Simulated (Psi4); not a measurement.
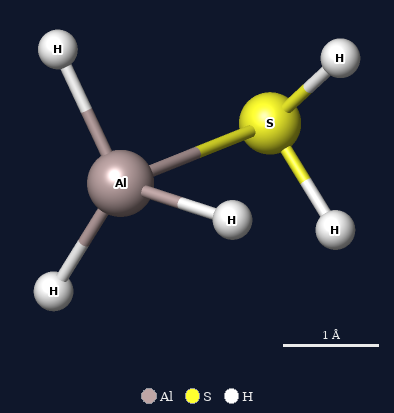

The structure (ball-and-stick view, seen at a tilt). Sticks mark near contacts. Bond lengths as drawn: Al–H 1.56 to 1.58 Å, Al–S 2.47 Å and H–S 1.33 Å.

**Run report: AlH₅S, property calculation**

- system: AlH₅S (Al(H2S)H3)
- method: HF/3ZaPa-NR, RHF, dispersion D4, DKH3 (Psi4 1.11)

The geometry comes from this level: GFN2-xTB.

**The input (calc.py)**
```python
import psi4

psi4.set_memory(1600000000)
psi4.set_num_threads(1)
psi4.core.set_output_file('output.dat', False)

mol = psi4.geometry("""
0 1
Al
S 1 2.47078
H 2 1.332124 1 90.60356
H 2 1.331942 3 92.62772 1 -90.12532
H 1 1.562801 2 96.00935 4 165.71672
H 1 1.577235 5 118.65736 2 95.73162
H 1 1.562575 5 120.81947 6 164.03133
symmetry c1
""")

psi4.set_options(dict(basis='3ZaPa-NR', scf_type='cd', s_orthogonalization='partialcholesky', relativistic='dkh', dkh_order=3))

energy_value, wavefunction = psi4.energy('hf-d4', return_wfn=True)
psi4.oeprop(wavefunction, 'MAYER_INDICES', 'MULLIKEN_CHARGES', 'ESP_AT_NUCLEI')
print(f'hf-d4 energy: {energy_value:.10f} Eh')
```

Launch command:
```bash
python calc.py
```

**The program's output**
```
Relativistic analytic gradients are not implemented yet, re-routing to finite differences.

   => Loading Basis Set <=

    Name: 3ZAPA-NR
    Role: ORBITAL
    Keyword: BASIS

   => HF-D4(BJ,EEQ)ATM: Empirical Dispersion <=

        a1 =       0.449592
        a2 =       3.357436
       alp =      16.000000
        s6 =       1.000000
        s8 =       1.616798
        s9 =       1.000000
        ga =       3.000000
        gc =       2.000000
        wf =       6.000000

         ---------------------------------------------------------
                                   SCF
                              RHF Reference
                        1 Threads,   1525 MiB Core
         ---------------------------------------------------------

  ==> Geometry <==

    Molecular point group: c1
    Full point group: C1

    Geometry (in Angstrom), charge = 0, multiplicity = 1:

       Center              X                  Y                   Z               Mass
    ------------   -----------------  -----------------  -----------------  -----------------
         AL          -0.021720496422     0.020714491591    -1.306623671151    26.981538530000
         S           -0.021720496422     0.020714491591     1.164156328849    31.972071174400
         H           -0.021720496422    -1.311335597886     1.178188809050     1.007825032230
         H            1.308817791905     0.081806358769     1.166423138132     1.007825032230
         H           -1.508716670546    -0.431414741946    -1.470234489627     1.007825032230
         H            1.112439007516    -1.073797535209    -1.364897919690     1.007825032230
         H            0.379739867154     1.523029152124    -1.459988816635     1.007825032230

  Running in c1 symmetry.

  Rotational constants: A =      1.55512  B =      0.16261  C =      0.16207 [cm^-1]
  Rotational constants: A =  46621.33124  B =   4874.82141  C =   4858.69766 [MHz]
  Nuclear repulsion =   85.549489793578985

  Charge       = 0
  Multiplicity = 1
  Electrons    = 34
  Nalpha       = 17
  Nbeta        = 17

  ==> Algorithm <==

  SCF Algorithm Type is CD.
  DIIS enabled.
  MOM disabled.
  Fractional occupation disabled.
  Guess Type is SAD.
  Energy threshold   = 1.00e-06
  Density threshold  = 1.00e-06
  Integral threshold = 1.00e-12

  ==> Primary Basis <==

  Basis Set: 3ZAPA-NR
    Blend: 3ZAPA-NR
    Number of shells: 72
    Number of basis functions: 186
    Number of Cartesian functions: 205
    Spherical Harmonics?: true
    Max angular momentum: 3

   => Loading Basis Set <=

    Name: (3ZAPA-NR AUX)
    Role: DECON
    Keyword: BASIS_RELATIVISTIC

  ==> Integral Setup <==
```

**Standard output**
```
Traceback (most recent call last):
  [frames left out]
RuntimeError:
Fatal Error: Not enough memory for CD.
```

**What the run reported**

```json
{"quantity": "outcome", "value": "refused by the program"}
{"quantity": "hardware", "value": "1 thread of Intel Xeon (Granite Rapids), 12 GiB of memory available, shared host"}
```

Settings chosen away from the usual ones: s_orthogonalization set to partialcholesky. The program refused the input: “Fatal Error: Not enough memory for CD.”

Cost: the Psi4 run behind this (7 atoms in its input) lasted 18 s of wall time on one thread of Intel Xeon 6975P-C (Granite Rapids). The machine was shared with other jobs, which can slow a run.
